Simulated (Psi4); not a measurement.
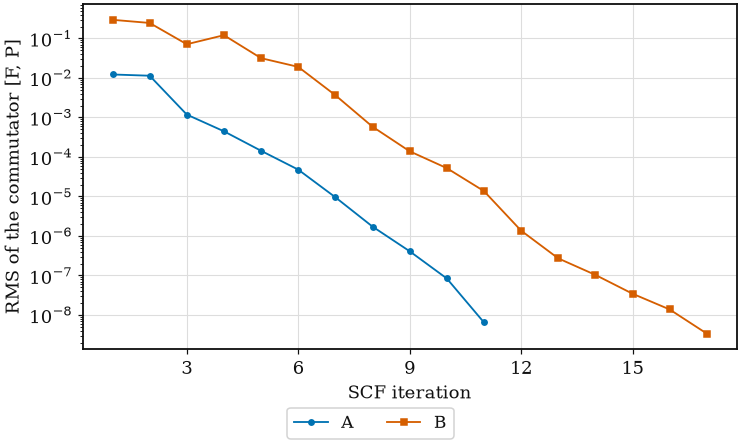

Two SCF runs that differ in one setting.
The run: CClO (charge +1), by Psi4 1.11, RHF LCCSD, cc-pV(D+d)Z.

A: usual settings
B: guess set to core

### Which runs converged, and in how many iterations?

Run A converged in 11 iterations. Run B converged in 17 iterations. A core-Hamiltonian guess ignores the electrons' repulsion and starts much further from the solution. Both end at the same energy within 1 meV.
